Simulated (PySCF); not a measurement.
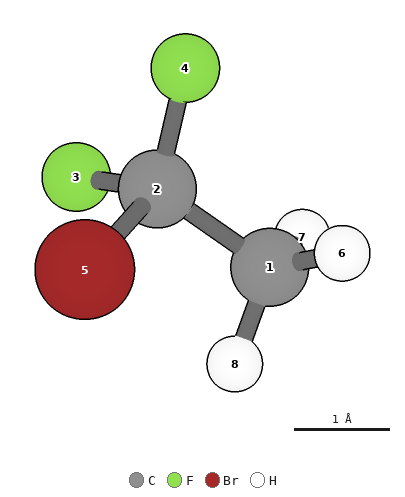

The structure (ball-and-stick view, seen at a tilt; atoms are numbered from 1 in the order of the input).

## Spin–spin coupling calculation of C2H3BrF2

- system: C2H3BrF2, SMILES CC(F)(F)Br
- method: B3LYP/pcseg-1 F:pcJ-1 H:pcJ-1 indirect spin-spin coupling, non-relativistic, gas phase (PySCF 2.14.0)

The geometry comes from this level: GFN2-xTB, MD frame at 7933.5 fs, 350 K.

## Input
```
{"job": {"kind": "j", "xc": "B3LYP", "basis": {"default": "pcseg-1", "F": "pcJ-1", "H": "pcJ-1"}, "nuclei": ["F", "H"]}, "charge": 0, "multiplicity": 1}
C     -1.408858    -1.455486    -5.005496
C     -1.026028    -0.008516    -5.091508
F     -1.450140     0.516499    -6.240104
F      0.312438     0.231423    -5.060603
Br    -1.746533     0.864008    -3.512523
H     -0.845865    -1.910062    -4.277733
H     -1.203660    -1.947904    -5.962029
H     -2.462151    -1.436698    -4.756520
```

The first line tells a small driver script what to run in PySCF; the rest is the geometry in Å.

Launch command:
```bash
OMP_NUM_THREADS=1 python <driver script> task.json out
```

## Output
```
coarse grid: 35712 points
cycle   1  E = -2851.4605222095  dE = -4.694e-01  |g| = 8.130e-01  |ddm| = 2.470e+00
cycle   2  E = -2851.2656039845  dE =  1.949e-01  |g| = 1.372e+00  |ddm| = 1.268e+00
cycle   3  E = -2851.5786343693  dE = -3.130e-01  |g| = 8.241e-02  |ddm| = 8.138e-01
cycle   4  E = -2851.5799489933  dE = -1.315e-03  |g| = 3.971e-02  |ddm| = 9.731e-02
cycle   5  E = -2851.5803363120  dE = -3.873e-04  |g| = 5.448e-03  |ddm| = 3.738e-02
cycle   6  E = -2851.5803411761  dE = -4.864e-06  |g| = 2.264e-03  |ddm| = 7.293e-03
final grid: 74816 points
cycle   7  E = -2851.5803859969  dE =  1.063e-06  |g| = 3.464e-03  |ddm| = 4.124e-03
cycle   8  E = -2851.5803831853  dE =  2.812e-06  |g| = 5.512e-03  |ddm| = 6.114e-03
cycle   9  E = -2851.5803879148  dE = -4.730e-06  |g| = 2.178e-04  |ddm| = 3.632e-03
cycle  10  E = -2851.5803879240  dE = -9.159e-09  |g| = 3.031e-05  |ddm| = 1.846e-04
cycle  11  E = -2851.5803879241  dE = -1.278e-10  |g| = 6.738e-06  |ddm| = 2.211e-05
```

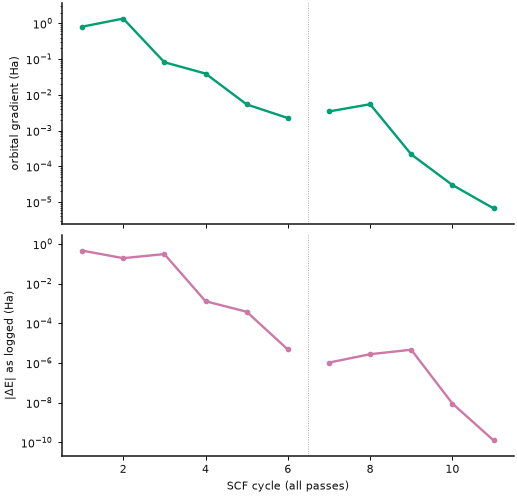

Convergence of the self-consistent field: orbital gradient and size of the energy change against the SCF cycle. The dotted line marks the change from a coarse to the final integration grid. The first 6 cycles use a coarse grid, the final grid takes over at cycle 7, and the field converges after 11 cycles in all.

```
converged SCF energy = -2851.5803879241

Indirect spin-spin couplings (Hz)
  i      j    bonds     total        FC       PSO       DSO        SD
  2 F    3 F    2     82.937    51.435   -25.060     0.068    56.493
  2 F    5 H    3     34.719    36.521     0.179    -2.022     0.040
  2 F    6 H    3     14.717    15.081    -0.289     0.504    -0.579
  2 F    7 H    3     -1.448    -2.193     0.893     0.065    -0.212
  3 F    5 H    3      3.992     3.563     0.397     0.544    -0.511
  3 F    6 H    3      0.306    -0.072     0.734    -0.270    -0.086
  3 F    7 H    3     32.595    34.288     0.095    -1.855     0.067
  5 H    6 H    2    -14.778   -14.622     2.084    -2.240         -
  5 H    7 H    2    -13.441   -13.420     2.309    -2.330         -
  6 H    7 H    2    -11.598   -11.442     2.075    -2.231         -
```

## Summary

```json
{"quantity": "outcome", "value": "converged"}
{"quantity": "total energy", "value": "−2851.580388 hartree"}
{"quantity": "HOMO", "value": "−8.27 eV"}
{"quantity": "LUMO", "value": "−0.56 eV"}
{"quantity": "dipole moment", "value": "2.08 D"}
{"quantity": "hardware", "value": "1 CPU thread, shared host"}
{"quantity": "wall time", "value": "9.3 s"}
{"quantity": "peak memory", "value": "0.72 GiB"}
```

Spin–orbit coupling is left out, which matters for the heavy atoms.

Hardware: one thread of AMD EPYC 7B13. The machine was shared with other jobs.
